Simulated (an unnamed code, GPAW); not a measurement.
**Work function of puckered SnS monolayer at several levels**

How far do functional and basis move the work function of puckered SnS monolayer? Where a layer proves gapped, the work function hangs on where the smearing puts the Fermi level, and the band edges take its place.

Program: GPAW 26.7.0 and the unnamed code. Level of theory: unnamed-code plane waves; layer without images along its normal, relaxation of atoms and in-plane cell; PAW set soft_1, in the first sound run; inputs show where later runs differ. Results are calculated unless marked as measured.

## 1. Starting point

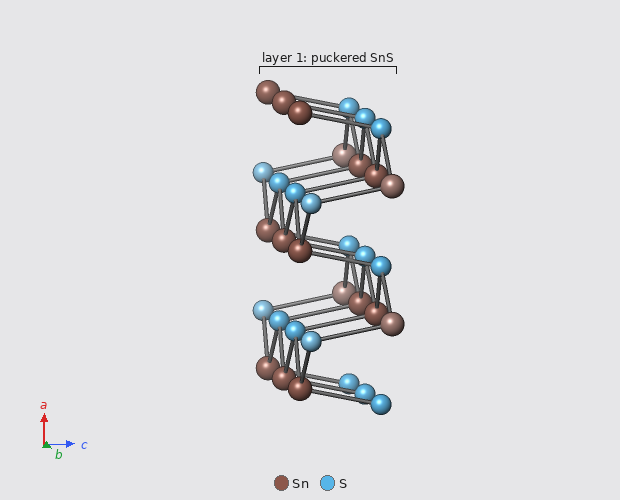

The cell as given, from the side, with the c axis across the page (tin brown, sulfur blue). 2×2×1 cells are drawn. Some periodic images of atoms are drawn too.

The cell holds 4 atoms: 2 Sn and 2 S. Its edges and angles: a = 4.300 Å, b = 4.080 Å, c = 18.638 Å, α = 90.0°, β = 90.0°, γ = 90.0°. Vacuum lies along c.

## 2. Relaxation

Forces are removed first; all later runs use this geometry.

Input file input.yaml:

```yaml
crystal:
  lattice:
    - [4.3, 0.0, 0.0]
    - [0.0, 4.08, 0.0]
    - [0.0, 0.0, 18.6376000003]
  atoms:
    - { symbol: Sn, position: [0.06, 0.0, 0.4292398163] }
    - { symbol: S, position: [0.44, 0.5, 0.434605314] }
    - { symbol: S, position: [0.94, 0.0, 0.565394686] }
    - { symbol: Sn, position: [0.56, 0.5, 0.5707601837] }
  periodic: [true, true, false]
kpoints:
  mp_grid: { grid: [7, 7, 1] }
hamiltonian:
  xc: pbe
  pseudopotentials: { kind: paw, paw: { folder: soft_1 } }
scf:
  occupations: { method: fermi_dirac, width: 0.05 }
relax:
  f_tol: 0.01
  max_steps: 90
  cell: {}
```

Started as:

```sh
dft run input.yaml --threads 4 --pin off --max-ram 8192MiB --backend cpu --events-out ev --progress --plain --runs-dir out
```

Numbers of over 12 decimals in the logs are rounded to 6 here.

The log of the run:

```text
Warning: crystal.periodic: the lattice vector that does not repeat stood 0.000° off the slab's normal, 18.638 Å along it as the deck builds it. The run solves the slab on a vector along the normal, 29.075 Å long, with every atom where it was (on the deck's vector they left 16.00 Å outside them, and the widest stretch free of ions among them is 2.44 Å). A fractional position that the run reports is one of the run's ce [...]
crystal.periodic: the lattice vector that does not repeat stood 0.000° off the slab's normal, 18.638 Å along it as the deck builds it. The run solves the slab on a vector along the normal, 29.075 Å long, with every atom where it was (on the deck's vector they left 16.00 Å outside them, and the widest stretch free of ions among them is 2.44 Å). A fractional position that the run reports is one of the run's cell, which [...]
Engine: dft, aarch64-unknown-linux-gnu
Pseudopotentials: kind: paw
Pseudopotential: Sn, paw, valence charge 14, recommended cutoff 420 eV (normal), soft_1/Sn.paw
Pseudopotential: S, paw, valence charge 6, recommended cutoff 420 eV (normal), soft_1/S.paw
Functional definition: PBE
  parameter kappa = 0.804
  parameter beta = 0.066725
  exchange = pbe_x(kappa = kappa, mu = beta*pi^2/3)
  correlation = pbe_c(beta = beta)
Crystal: 4 atoms, lattice volume = 510.095 Å³
Basis set: ecut = 420 eV, 9943 PW (Γ), exchange–correlation on 60×60×400 points (8 copies of the dense FFT grid, shifted against one another)
Bands: 24, of which v1, the nominal top of the filled ones, is band 20 counted from 1 (19 counted from 0)
Symmetry: 4 space group operations
Space group: Pmn21 (ITA 31), of the structure as read, at distance tolerance 8.0e-5 Å
k-points: 16 of 49 (time reversal used)
Non-local potential: Sn, projectors of the file, l = 0: 2, l = 1: 2, l = 2: 2, l = 3: 1
Non-local potential: S, projectors of the file, l = 0: 2, l = 1: 2, l = 2: 1
PAW form: soft (Blöchl's): semilocal exchange-correlation on the pseudo side does not see the compensation charge
PAW one-centre angular grid: Sn, 590 points (default); XC on 64 Gauss nodes
PAW one-centre angular grid: S, 110 points (default); XC on 64 Gauss nodes
Initial density: superposition of atomic densities (neutral atoms: chi_scale 0, normalization atom)
Initial wavefunctions: pseudopotential atomic-orbital guess
Functional: x = pbe(κ = 0.804, μ = 0.219515), c = pbe(β = 0.066725)
SCF iter   1: F=—  HF=-13854.966223 eV  |F-HF|=—  |Δ(HF+E_count)|=         —  Δρ=1.62e-2  dr2=2.76e0  ethr=3.10e-3  ⟨swp⟩=13.8  Hψ=2923  notcnv=0
preconditioner: auto → Resta (q_TF=auto, 1.785 Å⁻¹)  ε∞=1.4  [insulator: Δε(μ)=1.785 eV  Ē_g=16.065 eV  σ=0.050 eV  W_gap=1.00  n_scr=52 (ndim 8)  ℏωp=10.4 eV  f_vac=0.745  D(μ)=0.00/eV (n_scr^D=0)  ε∞_Penn≈1.4  vacuum switching on, ρ_ref=1.9e-2 e/Å³]
SCF iter   2: F=—  HF=-13854.234783 eV  |F-HF|=—  |Δ(HF+E_count)|=   7.31e-1  Δρ=7.17e-3  dr2=2.50e-1  ethr=3.10e-3  ⟨swp⟩=4.1  Hψ=878  notcnv=0
SCF iter   3: F=—  HF=-13854.194206 eV  |F-HF|=—  |Δ(HF+E_count)|=   4.06e-2  Δρ=3.13e-3  dr2=4.23e-2  ethr=6.26e-4  ⟨swp⟩=3.2  Hψ=759  notcnv=0
SCF iter   4: F=—  HF=-13854.196926 eV  |F-HF|=—  |Δ(HF+E_count)|=   2.72e-3  Δρ=9.22e-4  dr2=6.72e-3  ethr=1.06e-4  ⟨swp⟩=3.2  Hψ=760  notcnv=0
SCF iter   5: F=—  HF=-13854.196486 eV  |F-HF|=—  |Δ(HF+E_count)|=   4.40e-4  Δρ=2.62e-4  dr2=2.66e-4  ethr=1.68e-5  ⟨swp⟩=3.2  Hψ=849  notcnv=0
SCF iter   6: F=—  HF=-13854.196517 eV  |F-HF|=—  |Δ(HF+E_count)|=   3.14e-5  Δρ=5.06e-5  dr2=1.54e-5  ethr=6.66e-7  ⟨swp⟩=2.9  Hψ=810  notcnv=0
SCF iter   7: F=—  HF=-13854.196503 eV  |F-HF|=—  |Δ(HF+E_count)|=   1.39e-5  Δρ=1.64e-5  dr2=1.03e-6  ethr=3.86e-8  ⟨swp⟩=3.2  Hψ=861  notcnv=0
SCF iter   8: F=-13854.196505 eV  HF=-13854.196505 eV  |F-HF|=6.41e-8  |Δ(HF+E_count)|=   1.17e-6  Δρ=3.46e-6  dr2=4.35e-8  ethr=2.50e-10  ⟨swp⟩=8.3  Hψ=2172  notcnv=0
SCF 1 converged in 8 iterations: F = -13854.196505 eV  dr2 = 4.35e-8
  greatest PAW one-centre occupation: 0.992 electrons in one spin orbital (limit 2), on the Sn atom at site 3 (counted from 0), in its partial waves of l = 2
relax step   1: F+E_penalty+E_count = -13854.19650472 eV  Δ(F+E_penalty+E_count) = +0.000e0 eV  max|allowed force component| = 6.427e-1 eV/Å  Δτ_max = 0.0000 Å  P = +2.347 N/m  Ω = 510.095 Å³  fix = [c, alpha, beta]  reactions: c +0.000 N/m  (8 SCF iters, dr2 threshold 1.00e-7 eV, accepted)
Crystal: 4 atoms, lattice volume = 515.477 Å³
Basis set: ecut = 420 eV, 10039 PW (Γ), exchange–correlation on 60×60×400 points (8 copies of the dense FFT grid, shifted against one another)
Initial density: handed on by an earlier stage of this run
Initial wavefunctions: those handed on with the density
iter 1 solved again at ethr=4.17e-4 eV; its pass at ethr=3.10e-3 eV (dr2=1.67e-1 eV) is discarded
SCF iter   1: F=—  HF=-13854.359730 eV  |F-HF|=—  |Δ(HF+E_count)|=         —  Δρ=4.34e-3  dr2=1.73e-1  ethr=4.17e-4  ⟨swp⟩=2.0  Hψ=3246  notcnv=0
preconditioner: auto → Resta (q_TF=auto, 1.782 Å⁻¹)  ε∞=1.4  [insulator: Δε(μ)=1.645 eV  Ē_g=15.819 eV  σ=0.050 eV  W_gap=1.00  n_scr=52 (ndim 8)  ℏωp=10.3 eV  f_vac=0.750  D(μ)=0.00/eV (n_scr^D=0)  ε∞_Penn≈1.4  vacuum switching on, ρ_ref=1.8e-2 e/Å³]
SCF iter   2: F=—  HF=-13854.329218 eV  |F-HF|=—  |Δ(HF+E_count)|=   3.05e-2  Δρ=2.73e-3  dr2=4.29e-2  ethr=4.17e-4  ⟨swp⟩=4.3  Hψ=955  notcnv=0
SCF iter   3: F=—  HF=-13854.324450 eV  |F-HF|=—  |Δ(HF+E_count)|=   4.77e-3  Δρ=1.21e-3  dr2=7.49e-3  ethr=1.07e-4  ⟨swp⟩=3.6  Hψ=851  notcnv=0
SCF iter   4: F=—  HF=-13854.324535 eV  |F-HF|=—  |Δ(HF+E_count)|=   8.53e-5  Δρ=5.38e-4  dr2=1.46e-3  ethr=1.87e-5  ⟨swp⟩=2.6  Hψ=602  notcnv=0
SCF iter   5: F=—  HF=-13854.324528 eV  |F-HF|=—  |Δ(HF+E_count)|=   7.01e-6  Δρ=1.23e-4  dr2=7.01e-5  ethr=3.65e-6  ⟨swp⟩=3.0  Hψ=786  notcnv=0
SCF iter   6: F=—  HF=-13854.324544 eV  |F-HF|=—  |Δ(HF+E_count)|=   1.57e-5  Δρ=1.79e-5  dr2=1.66e-6  ethr=1.75e-7  ⟨swp⟩=2.9  Hψ=805  notcnv=0
SCF iter   7: F=-13854.324544 eV  HF=-13854.324544 eV  |F-HF|=7.46e-9  |Δ(HF+E_count)|=   5.74e-7  Δρ=2.74e-6  dr2=4.68e-8  ethr=1.00e-9  ⟨swp⟩=8.0  Hψ=2115  notcnv=0
SCF 2 converged in 7 iterations: F = -13854.324544 eV  dr2 = 4.68e-8
  greatest PAW one-centre occupation: 0.992 electrons in one spin orbital (limit 2), on the Sn atom at site 0 (counted from 0), in its partial waves of l = 2
relax step   2: F+E_penalty+E_count = -13854.32454417 eV  Δ(F+E_penalty+E_count) = -1.280e-1 eV  max|allowed force component| = 3.972e-1 eV/Å  Δτ_max = 0.1944 Å  P = -0.788 N/m  Ω = 515.477 Å³  energy of the carried Pulay correction = -1.020e-4 eV  fix = [c, alpha, beta]  reactions: c -0.000 N/m  (7 SCF iters, dr2 threshold 4.00e-7 eV, accepted)
Crystal: 4 atoms, lattice volume = 512.665 Å³
Basis set: ecut = 420 eV, 9983 PW (Γ), exchange–correlation on 60×60×400 points (8 copies of the dense FFT grid, shifted against one another)
iter 1 solved again at ethr=3.28e-5 eV; its pass at ethr=3.10e-3 eV (dr2=1.31e-2 eV) is discarded
SCF iter   1: F=—  HF=-13854.354293 eV  |F-HF|=—  |Δ(HF+E_count)|=         —  Δρ=1.16e-3  dr2=1.22e-2  ethr=3.28e-5  ⟨swp⟩=2.5  Hψ=2863  notcnv=0
preconditioner: auto → Resta (q_TF=auto, 1.783 Å⁻¹)  ε∞=1.4  [insulator: Δε(μ)=1.552 eV  Ē_g=16.010 eV  σ=0.050 eV  W_gap=1.00  n_scr=52 (ndim 8)  ℏωp=10.4 eV  f_vac=0.757  D(μ)=0.00/eV (n_scr^D=0)  ε∞_Penn≈1.4  vacuum switching on, ρ_ref=1.9e-2 e/Å³]
SCF iter   2: F=—  HF=-13854.352265 eV  |F-HF|=—  |Δ(HF+E_count)|=   2.03e-3  Δρ=7.55e-4  dr2=2.92e-3  ethr=3.05e-5  ⟨swp⟩=3.4  Hψ=868  notcnv=0
SCF iter   3: F=—  HF=-13854.351908 eV  |F-HF|=—  |Δ(HF+E_count)|=   3.57e-4  Δρ=3.43e-4  dr2=4.75e-4  ethr=7.29e-6  ⟨swp⟩=3.9  Hψ=822  notcnv=0
SCF iter   4: F=—  HF=-13854.351927 eV  |F-HF|=—  |Δ(HF+E_count)|=   1.84e-5  Δρ=1.45e-4  dr2=8.71e-5  ethr=1.19e-6  ⟨swp⟩=2.3  Hψ=544  notcnv=0
SCF iter   5: F=—  HF=-13854.351950 eV  |F-HF|=—  |Δ(HF+E_count)|=   2.32e-5  Δρ=3.12e-5  dr2=4.44e-6  ethr=2.18e-7  ⟨swp⟩=2.9  Hψ=825  notcnv=0
SCF iter   6: F=-13854.351951 eV  HF=-13854.351951 eV  |F-HF|=2.02e-8  |Δ(HF+E_count)|=   9.43e-7  Δρ=4.50e-6  dr2=9.46e-8  ethr=1.00e-9  ⟨swp⟩=6.0  Hψ=2437  notcnv=0
SCF 3 converged in 6 iterations: F = -13854.351951 eV  dr2 = 9.46e-8
relax step   3: F+E_penalty+E_count = -13854.35195100 eV  Δ(F+E_penalty+E_count) = -2.741e-2 eV  max|allowed force component| = 7.308e-2 eV/Å  Δτ_max = 0.0624 Å  P = -0.012 N/m  Ω = 512.665 Å³  energy of the carried Pulay correction = -4.882e-5 eV  fix = [c, alpha, beta]  reactions: c -0.000 N/m  (6 SCF iters, dr2 threshold 4.00e-7 eV, accepted)
[...]
relax step   4: F+E_penalty+E_count = -13854.35304633 eV  Δ(F+E_penalty+E_count) = -1.095e-3 eV  max|allowed force component| = 1.581e-2 eV/Å  Δτ_max = 0.0076 Å  P = +0.035 N/m  Ω = 512.341 Å³  energy of the carried Pulay correction = -4.268e-5 eV  fix = [c, alpha, beta]  reactions: c +0.000 N/m  (5 SCF iters, dr2 threshold 3.34e-7 eV, accepted)
[...]
relax step   5: F+E_penalty+E_count = -13854.35313183 eV  Δ(F+E_penalty+E_count) = -8.551e-5 eV  max|allowed force component| = 1.465e-2 eV/Å  Δτ_max = 0.0038 Å  P = +0.038 N/m  Ω = 511.526 Å³  energy of the carried Pulay correction = -2.722e-5 eV  fix = [c, alpha, beta]  reactions: c +0.000 N/m  (5 SCF iters, dr2 threshold 1.56e-8 eV, accepted)
[...]
relax step   6: F+E_penalty+E_count = -13854.35319254 eV  Δ(F+E_penalty+E_count) = -6.071e-5 eV  max|allowed force component| = 5.669e-4 eV/Å  Δτ_max = 0.0028 Å  P = -0.007 N/m  Ω = 511.939 Å³  energy of the carried Pulay correction = -3.506e-5 eV  fix = [c, alpha, beta]  reactions: c -0.000 N/m  (5 SCF iters, dr2 threshold 1.34e-8 eV, accepted)
Initial wavefunctions: pseudopotential atomic-orbital guess (no wavefunctions were taken with the density)
iter 1 solved again at ethr=1.19e-6 eV; its pass at ethr=3.10e-3 eV (dr2=4.77e-4 eV) is discarded
SCF iter   1: F=—  HF=-13854.353084 eV  |F-HF|=—  |Δ(HF+E_count)|=         —  Δρ=7.98e-6  dr2=5.35e-8  ethr=1.19e-6  ⟨swp⟩=5.8  Hψ=4285  notcnv=0
eigensolver tolerance schedule: the retry pair's looser diagonalisation over-reported the residual by 8910.27 of it (diagonalisation noise at an unbounded share of the residual, at the tolerance the schedule requests for it); recorded, not acted on — ethr = c·dr2/N_el stays at c = 1.0e-1
preconditioner: auto → Resta (q_TF=auto, 1.784 Å⁻¹)  ε∞=1.4  [insulator: Δε(μ)=1.566 eV  Ē_g=15.996 eV  σ=0.050 eV  W_gap=1.00  n_scr=52 (ndim 8)  ℏωp=10.4 eV  f_vac=0.756  D(μ)=0.00/eV (n_scr^D=0)  ε∞_Penn≈1.4  vacuum switching on, ρ_ref=1.9e-2 e/Å³]
SCF iter   2: F=—  HF=-13854.353178 eV  |F-HF|=—  |Δ(HF+E_count)|=   9.49e-5  Δρ=4.15e-6  dr2=3.68e-8  ethr=1.34e-10  ⟨swp⟩=5.8  Hψ=1468  notcnv=0
SCF iter   3: F=—  HF=-13854.353193 eV  |F-HF|=—  |Δ(HF+E_count)|=   1.40e-5  Δρ=2.97e-6  dr2=4.43e-9  ethr=9.21e-11  ⟨swp⟩=2.6  Hψ=631  notcnv=0
SCF iter   4: F=—  HF=-13854.353222 eV  |F-HF|=—  |Δ(HF+E_count)|=   2.97e-5  Δρ=5.27e-7  dr2=8.76e-10  ethr=1.11e-11  ⟨swp⟩=3.8  Hψ=890  notcnv=0
SCF iter   5: F=—  HF=-13854.353224 eV  |F-HF|=—  |Δ(HF+E_count)|=   1.81e-6  Δρ=1.74e-7  dr2=1.37e-10  ethr=2.19e-12  ⟨swp⟩=3.6  Hψ=875  notcnv=0
SCF iter   6: F=-13854.353224 eV  HF=-13854.353224 eV  |F-HF|=2.96e-9  |Δ(HF+E_count)|=   3.84e-7  Δρ=4.54e-8  dr2=1.36e-11  ethr=1.00e-12  ⟨swp⟩=9.4  Hψ=2963  notcnv=0
SCF 7 converged in 6 iterations: F = -13854.353224 eV  dr2 = 1.36e-11
relax step   7: F+E_penalty+E_count = -13854.35322439 eV  Δ(F+E_penalty+E_count) = -3.185e-5 eV  max|allowed force component| = 5.798e-4 eV/Å  Δτ_max = 0.0000 Å  P = -0.008 N/m  Ω = 511.939 Å³  fix = [c, alpha, beta]  reactions: c -0.000 N/m  stress off target by 8.44e-3 N/m on what of the cell is left free  SCF on the basis re-selected at this cell (its energy is not comparable with the rows above)  (6 SCF iters)
basis re-selected at this cell: Δ(F+E_penalty+E_count) = -3.185e-5 eV, ΔP = -0.001 N/m vs the last step (what re-selecting the basis moved, of the pressure what is left beyond the Pulay correction that the steps carried, after the strain that the cell walked since its last selection, with what the two solves' SCF thresholds leave and, on support functions, any second-order correction that the steps lacked; it is no m [...]
SCF converged after 6 iterations
Free energy (F): -13854.353224 eV
Harris-Foulkes:  -13854.353224 eV  (|F-HF|=2.96e-9)
Internal energy: -13854.353224 eV  (E = F + TS)
E sigma→0 (E₀):  -13854.353224 eV
Entropy (-TS):   -0.000000 eV (-0.000 meV/atom)
Fermi energy:    -3.915488 eV
--- Per-component energies (eV) ---
  E_band       = -703.345034
  E_kinetic    = 541.344060
  E_local      = -48789.703745  (includes V_loc(G=0)·N_el)
  E_nonlocal   = 359.184691
  E_hartree    = 24085.443679
  E_xc         = -427.893998
  E_vxc        = -323.098759  (∫ρ·V_xc dr)
  E_paw        = -9953.093471  (= ΣΔE_a)
  E_vpaw       = -661.959470  (= ΣTr[D̂ρ^β])
  E_aug_tail   = 0.000591  (compensation charges beyond the density's cutoff)
  E_ewald      = 20330.364968
  E_smearing   = -0.000000  (= −TS)
  E_closure    = -0.000000  (closes the sum)
  Σ components = -13854.353224   (vs F -13854.353224, Δ=0.00e0)
--- Forces (eV/Å), atoms counted from 1 ---
  atom   1  Sn     0.00057991    -0.00000000    -0.00047964
  atom   2  S     -0.00057979     0.00000000     0.00014161
  atom   3  S     -0.00057979     0.00000000    -0.00014161
  atom   4  Sn     0.00057991    -0.00000000     0.00047964
  max |Σ_I F_I| component: 2.42e-7 eV/Å
--- 2D stress c σ (N/m, compression-positive) ---
       -0.008441      -0.000000      -0.000000
       -0.000000      -0.007033      -0.000000
       -0.000000      -0.000000      -0.000000
  P = ½ c Tr σ = -0.0077 N/m
--- Relaxed structure (6 steps of the walk, 6 accepted, 1 SCFs on fresh bases) ---
  F+E_penalty+E_count = -13854.35322439 eV   max|allowed force component| = 5.798e-4 eV/Å   (the final SCF, on the basis selected at the relaxed cell)
  cell:  # Å, volume = 511.9393 Å³
    - [4.321795, 0, 0]
    - [0, 4.074099, 0]
    - [0, 0, 29.075200]
  atoms:
    - { symbol: Sn, position: [0.041384, -1.4977992854061469e-18, 0.271362] }
    - { symbol: S, position: [0.458616, 0.500000, 0.281361] }
    - { symbol: S, position: [0.958616, -1.0971806790220263e-18, 0.359652] }
    - { symbol: Sn, position: [0.541384, 0.500000, 0.369651] }
```

Wall time 49 s (4 threads of Arm Neoverse N1, shared host); peak memory 0.75 GiB.

The steps of the relaxation:

| step | energy less that of the first step (eV) | largest force component (eV/Å) | volume (Å³) |
| --- | --- | --- | --- |
| 1 | 0.0000 | 0.6427 | 510.10 |
| 2 | -0.1280 | 0.3972 | 515.48 |
| 3 | -0.1554 | 0.0731 | 512.66 |
| 4 | -0.1565 | 0.0158 | 512.34 |
| 5 | -0.1566 | 0.0146 | 511.53 |
| 6 | -0.1567 | 0.0006 | 511.94 |
| 7* | -0.1567 | 0.0006 | 511.94 |

Relaxation steps marked * repeat the geometry before them on a plane-wave basis chosen anew for their cell, so energy and pressure can jump there.

Forces are held to the 4 operations that the run works with; a distortion that breaks them can't arise in this run.

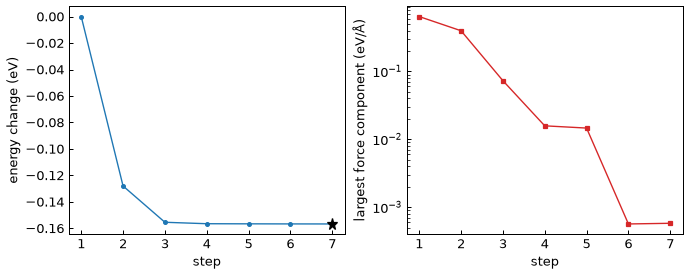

Energy and largest force along the relaxation. Stars mark steps on a basis chosen anew.

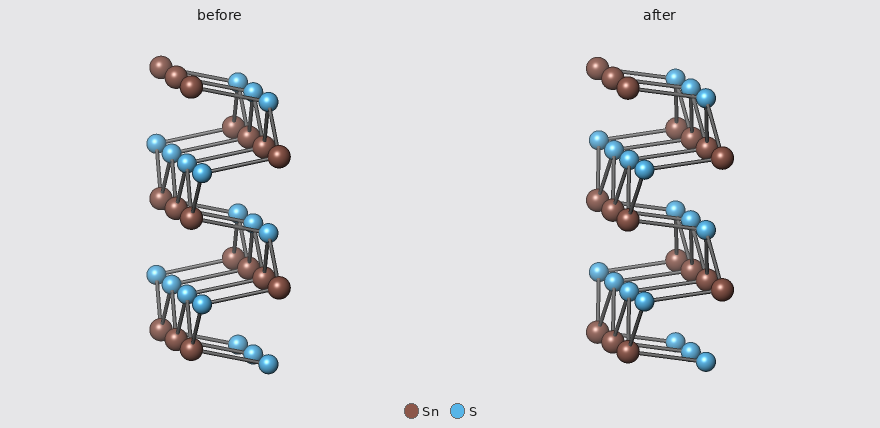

Before and after, at one scale.

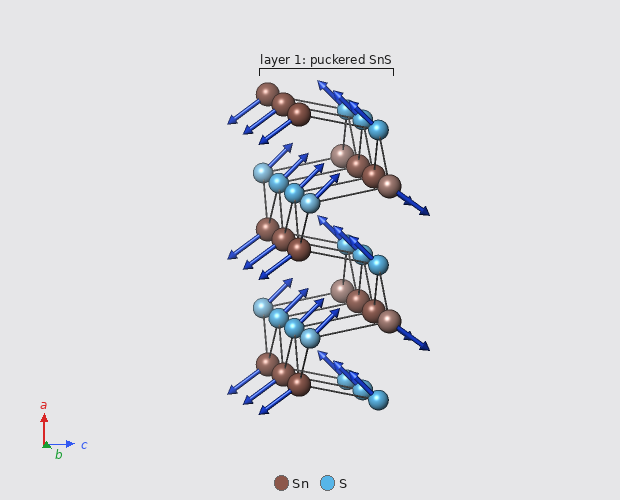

Displacements in the relaxation, exaggerated, measured against the changing cell; the longest in the cell stands for 0.14 Å. 2×2×1 cells are drawn. Some periodic images of atoms are drawn too.

```
cell as run  before  after  change
      a (Å)   4.300  4.322  +0.5 %
      b (Å)   4.080  4.074  -0.1 %
```

The atoms that moved most (Å, along periodic axes as changes of fractional coordinates times the final cell, across vacuum about the mean position):

```
atom      dx     dy      dz  length
 Sn4  -0.080  0.000   0.110   0.136
 Sn1  -0.080  0.000  -0.110   0.136
  S3   0.080  0.000  -0.081   0.114
  S2   0.080  0.000   0.081   0.114
```

The relaxed structure:

```xyz
4
Lattice="4.3218 0.0000 0.0000 0.0000 4.0741 0.0000 0.0000 0.0000 29.0752" Properties=species:S:1:pos:R:3
Sn    0.1789    0.0000    7.8899
S     1.9820    2.0370    8.1806
S     4.1429    0.0000   10.4570
Sn    2.3398    2.0370   10.7477
```

This step gave:

| Quantity | Value |
| --- | --- |
| free energy | -13854.3532 eV |
| gap by band count | 1.566 eV |
| symmetry operations | 4 |

The relaxation lowered the energy of the cell by 0.157 eV.

(Part 1 of 3 ends here.)

[Logs are printed without paths, hosts, clocks, repeated set-up lines and the standing remarks that a program may print on its own settings, such as how far it seeks lower states.]

[Hosts, paths, dates, database ids (printed as entryN), source tags and the programs' standing remarks are cut or masked in the printed files.]
